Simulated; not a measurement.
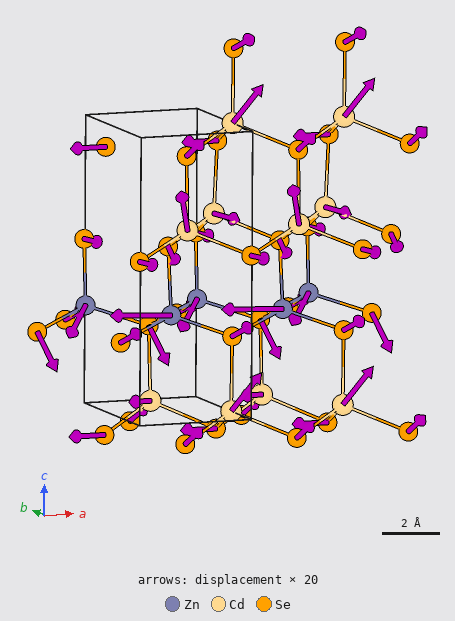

This is a relaxation of a crystal of ZnCd2Se3 (a generated structure, set up in P1) (coarse preliminary run). The starting structure is drawn; purple arrows show the displacements (the part carried along by the change of the cell is left out), magnified 20 times.

A ball-and-stick model of the cell of the calculation, repeated 2 × 1 × 1 with one cell outlined, seen slightly off an axis.

Theory: DFT PBE, scalar-relativistic, plane waves, PAW.

The input:
```yaml
crystal:
  lattice:
    - [2.0411190526, -3.5960339558, -0.0388943867]
    - [-6.0797666099, -3.5708669413, 0.0601176771]
    - [0.1221259358, -0.0402819665, -10.3085543779]
  atoms:
    - { symbol: Zn, position: [0.0022720838, -0.0101396153, 0.3393491686] }
    - { symbol: Zn, position: [0.531146046, 0.5083237963, 0.3315576839] }
    - { symbol: Cd, position: [0.5120387199, 0.8379054061, 0.0088840433] }
    - { symbol: Cd, position: [-0.0137809271, 0.3334263474, 0.0027936518] }
    - { symbol: Cd, position: [-0.014674198, 0.6613270175, 0.6629704121] }
    - { symbol: Cd, position: [0.5085402544, 0.1771167693, 0.6529144125] }
    - { symbol: Se, position: [0.4909699072, 0.8319837611, 0.2711677618] }
    - { symbol: Se, position: [-0.0124158219, 0.3265225364, 0.2627216424] }
    - { symbol: Se, position: [-0.0106940541, -0.0058565198, 0.5697777503] }
    - { symbol: Se, position: [0.4922796371, 0.492906015, 0.5721095123] }
    - { symbol: Se, position: [0.0188427262, 0.67306772, 0.9143003184] }
    - { symbol: Se, position: [0.4954756265, 0.173416766, 0.9114516425] }
basis:
  ecutwfc: 420
kpoints:
  mp_grid: { grid: [4, 2, 2] }
hamiltonian:
  xc: pbe
scf:
  occupations: { method: gaussian, width: 0.1 }
  lower_state_search: "off"
output:
  forces: true
  stress: true
  eigenvalues: true
relax:
  adjacent_minimum: "off"
  f_tol: 0.025
  max_steps: 60
  cell: { stress_tol: 0.25 }
```

Launched with:
```bash
dft run input.yaml --threads 4 --pin off --max-ram 8192MiB --backend cpu --events-out ev --progress --plain --runs-dir out
```

Question: What happened in the run?

Answer: The largest move relative to the cell is that of Zn2, 0.14 Å roughly along [−3 −1 0]. By element the largest moves are Zn 0.14 Å, Cd 0.12 Å, Se 0.10 Å. Cell: a 4.135 → 4.282 Å (+3.6 %), b 7.051 → 7.380 Å (+4.7 %), c 10.309 → 10.492 Å (+1.8 %), α 91.0° → 90.2°, β 88.9° → 89.9°, γ 89.2° → 90.1°. Volume +10.4 %. Among the contacts that change: Cd6–Se10 2.391 → 2.649 Å, Zn2–Se8 2.357 → 2.573 Å, Zn1–Se7 2.382 → 2.573 Å, Zn2–Se7 2.380 → 2.563 Å. Among the angles between lasting bonds that change: Se7–Zn2–Se8 119.2° → 112.4°, Se8–Zn2–Se10 101.2° → 106.1°, Zn1–Se7–Zn2 107.3° → 112.3°. Within 0.06 Å the space group is P1 at the start and P3m1 at the end; at a tighter tolerance it can be lower. The energy falls by 78.7 meV per atom in 4 accepted moves (5 points after the start). The largest force component goes from 1.2 to 0.017 eV/Å. The pressure goes from 6.64 to 0.01 GPa. At 1 point the geometry stayed and the basis and grid were re-selected for the new cell (energy shift of 0.6 meV per atom at most each time). Cost: 61 s on 4 threads of Arm Neoverse V2, on a shared host, peak memory 1.2 GiB.
